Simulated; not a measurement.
Abstraction of H: CH5GaO + C3H6N → CH4GaO + C3H7N

Species: CH5GaO `C[O][GaH2]`, singlet; C3H6N `C=CC[NH]`, doublet; CH4GaO `C[O][GaH]`, doublet; C3H7N (allylamine) `C=CCN`, singlet. A radical takes H: the energy is the difference in strength between the Ga–H bond broken and the N–H bond made.

Shapes, held fixed at every level: PBE0-D4/def2-TZVP. Flexible molecules stand in one conformer, not always the lowest. Programs: an electronic-structure code. The zero-point and thermal change to 298 K, harmonic and unscaled (PBE0-D4/def2-TZVP), is +17.7 kJ/mol.

```tsv
level	kind	ΔH(298 K) (kJ/mol)	less CCSD(T)/def2-TZVPP
HF/def2-SVP	Hartree–Fock	-32.2	+37.0
r2SCAN-D4/def2-TZVPP	meta-GGA	-67.1	+2.1
B3LYP-D4/def2-TZVPP	global hybrid	-73.2	-4.0
BHLYP-D4/def2-TZVPP	global hybrid	-61.2	+8.0
B2PLYP/def2-TZVPP	double hybrid	-75.0	-5.8
MP2/def2-TZVPP	perturbation theory	-90.7	-21.5
CCSD(T)/def2-TZVPP	coupled cluster or CI	-69.2	0.0
```

The highest level, CCSD(T)/def2-TZVPP, gives ΔH(298 K) = -69.2 kJ/mol; the levels span -90.7 to -32.2. The column of differences is taken from that level and isn't an error. No measured value is set beside it here. Open shells run unrestricted unless RO is named. Relativity is left out for Ga unless named. Correlated rows may include outer-core shells of Ga, which these sets cover unevenly.

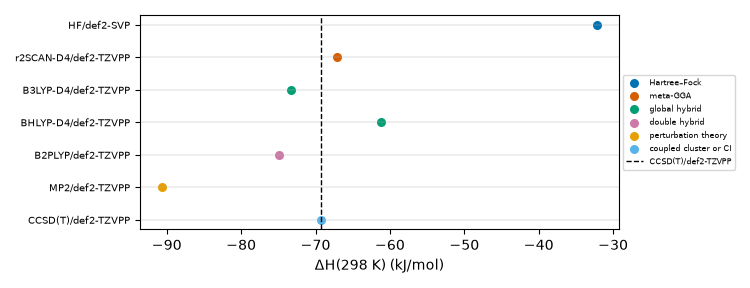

The values of the table, level by level.

Run times: 28 timed runs behind this (inputs of 7 to 11 atoms) needed 2.3 s to 2.7 min of wall time each (median 4.7 s), on 2 to 4 threads of Intel Xeon Platinum 8488C (where recorded). Of these: BHLYP-D4/def2-TZVPP single point (4 runs), 2.3 to 4.9 s each; CCSD(T)/def2-TZVPP single point (4 runs), 61 s to 1.8 min each. The times give a sense of scale, and aren't a controlled comparison. Some hosts were shared, so the times are rough. The program was a development build.
